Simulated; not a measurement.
**BH8NSi: density, localisation and related maps**

The calculation's input:

```
crystal:
  periodic: [false, false, false]
  atoms:
    - {symbol: B, position_ang: [-0.705855, -0.395656, -0.263874]}
    - {symbol: Si, position_ang: [1.382363, -0.456302, 0.412376]}
    - {symbol: H, position_ang: [-1.172143, -1.069142, 0.614705]}
    - {symbol: H, position_ang: [-0.533460, -0.903441, -1.338750]}
    - {symbol: H, position_ang: [0.008789, 0.728004, 0.066353]}
    - {symbol: N, position_ang: [-1.247413, 1.077339, -0.315357]}
    - {symbol: H, position_ang: [2.423338, 0.148966, -0.467492]}
    - {symbol: H, position_ang: [1.680657, -0.044655, 1.814456]}
    - {symbol: H, position_ang: [1.482451, -1.934688, 0.319538]}
    - {symbol: H, position_ang: [-1.397116, 1.493156, -1.218348]}
    - {symbol: H, position_ang: [-1.921611, 1.356519, 0.376291]}
basis:
  gaussian: {orbitals: def2-TZVPP}
hamiltonian: {xc: pbe0, dispersion: d4}
output: {orbitals: {seedname: orbitals}}
```

Launched as:

```sh
dft run in.yaml --threads 2 --pin off --events-out ev --progress --plain --max-ram 4352MiB
```

A transition-state structure; geometry: PBE0-D4/def2-TZVP.

Level of theory: RKS PBE0-D4/def2-TZVPP.

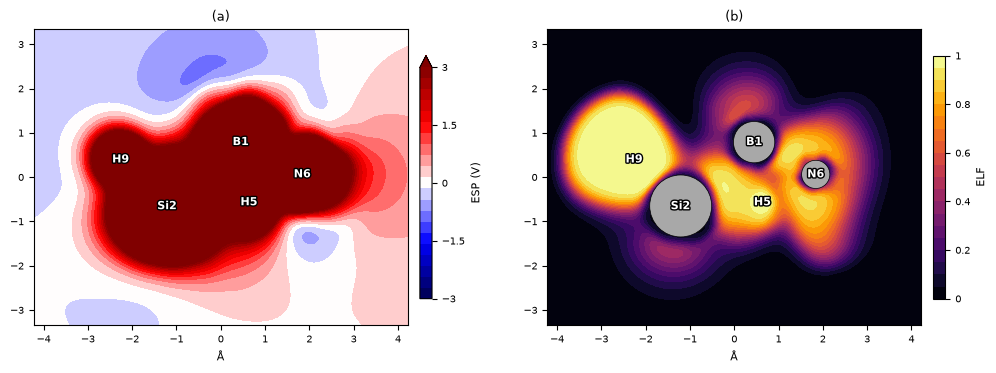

Figure 1. (a) electrostatic potential; (b) ELF on the plane of atoms B1, Si2 and H9. Grey discs cover the atomic cores in the ELF map.

Q: Interpret the plot.

A:
- Atoms in the plane: B, Si, H and N.
- B–N (1.57 Å): the ELF peaks at about 0.90 between the atoms (a shared but strongly polarised pair).
- Si–B (2.20 Å): the ELF peaks at about 0.90 between the atoms: localised, covalent bonding.
- Si–H (1.48 Å): the ELF climbs to about 1 towards the hydrogen, as it does in any bond to H.
- The ELF also peaks beside N6, away from the bonds: lone-pair regions.
- In this plane, outside the dense part of the molecule, the potential is most negative (−0.8 V) near H3, which lies off the plane.

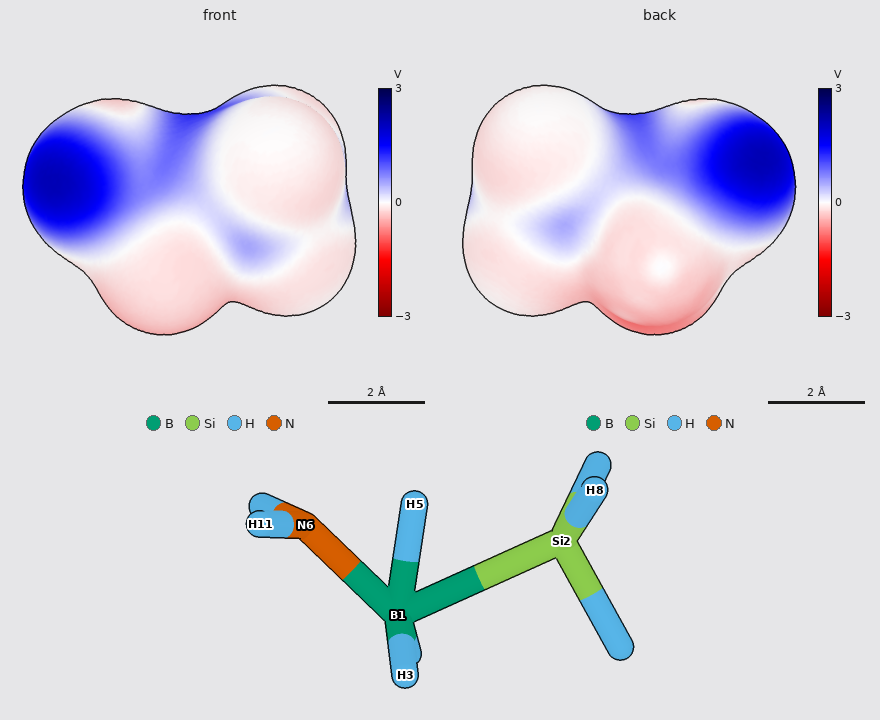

Figure 2. The electrostatic potential painted on the density surface at 0.002 e/bohr³, seen from the front and from behind; the colour scale runs from red (negative) to blue (positive). The bare structure is drawn below in the same view.

Q: Which sites attract a positive test charge, and which a negative one?

A: A positive charge is drawn to the negative regions and a negative charge to the positive ones. The most negative region (about −0.8 V, or −18 kcal/mol for a unit charge) lies over H4, the most positive (about +2.1 V, or +48 kcal/mol for a unit charge) over H10 and H11.

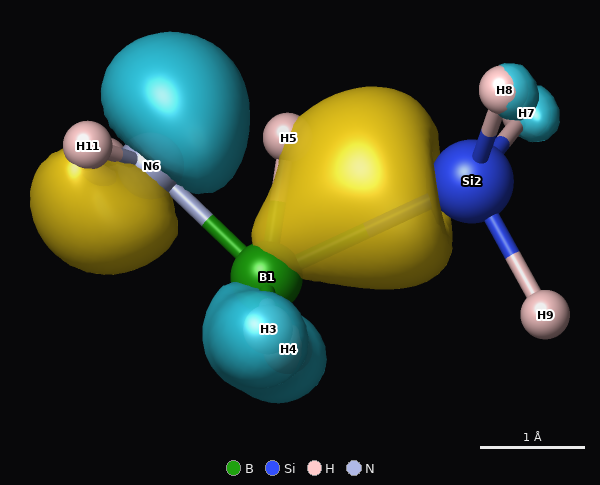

Figure 3. One frontier orbital at ±0.15 Å⁻³ᐟ² (yellow and cyan are the two phases), seen across its widest extent.

Q: Which orbital is it: HOMO or LUMO?

A: The HOMO, at −6.67 eV. It lies mainly on N6 (about 35 %), Si2 (about 20 %), B1 (about 15 %) and H5 (about 5 %).

The PBE0-D4/def2-TZVPP run behind this (11 atoms in its input) took 4.4 s of wall time on 2 threads of Intel Xeon Platinum 8259CL. The host was shared with other jobs. The program was a development build.
